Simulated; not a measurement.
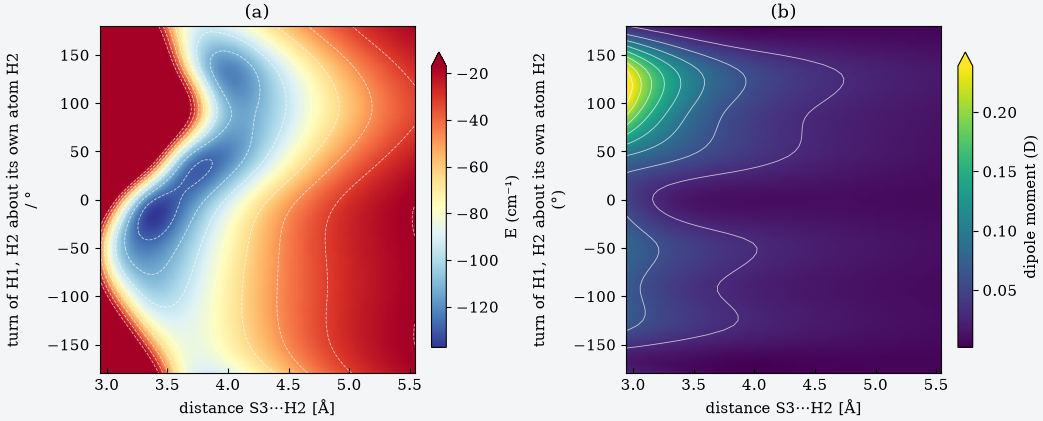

The pair H₂···CS₂. The turn is about an axis along (−0.68, 0.74, 0.01) in the frame of the relaxed pair, normal to the line between the partners. The first coordinate is: distance S3···H2; the second: turn of H1, H2 about its own atom H2. Grid: 9 × 8 points. Points are written as (first, second). Energies are in cm⁻¹, from the two partners far apart, frozen as in the relaxed pair, each in its own basis (no counterpoise correction). Level of theory: RKS r2SCAN0-D4/def2-TZVPD.

Panel (a) is the energy and panel (b) the computed dipole moment on the same grid.

The picture shows a smooth colour map with a few white contour lines, one colour for all values above the top of the scale. Between grid points the surface is interpolated.

How does the dipole moment vary over the map, and what is it at the lowest grid point?

Answer. Leaving out the highest fifth of the energies, it runs from 0.00 D at (3.925 Å, −180°) to 0.08 D at (3.599 Å, 135°). At the lowest grid point, (3.599 Å, 0°), it is 0.01 D.

```csv
"second ↓, first →",2.940,3.082,3.313,3.599,3.925,4.287,4.678,5.097,5.540
135,0.24,0.19,0.13,0.08,0.06,0.04,0.03,0.02,0.02
90,0.22,0.17,0.11,0.07,0.05,0.03,0.03,0.02,0.01
45,0.09,0.08,0.07,0.05,0.04,0.03,0.02,0.02,0.01
0,0.05,0.04,0.02,0.01,0.01,0.01,0.01,0.01,0.01
−45,0.08,0.07,0.05,0.04,0.03,0.02,0.02,0.01,0.01
−90,0.07,0.06,0.04,0.03,0.02,0.02,0.01,0.01,0.01
−135,0.06,0.05,0.04,0.03,0.03,0.02,0.02,0.01,0.01
−180,0.03,0.02,0.01,0.01,0.00,0.00,0.00,0.01,0.00
```

Cost: the run behind this (5 atoms in its input) took 13 min on one thread of Arm Neoverse V1. The command was `dft run input.yaml --threads 1 --pin off --max-ram 2560MiB --backend cpu --events-out ev --progress --plain --runs-dir out`. The host was shared, and the program was a development build.
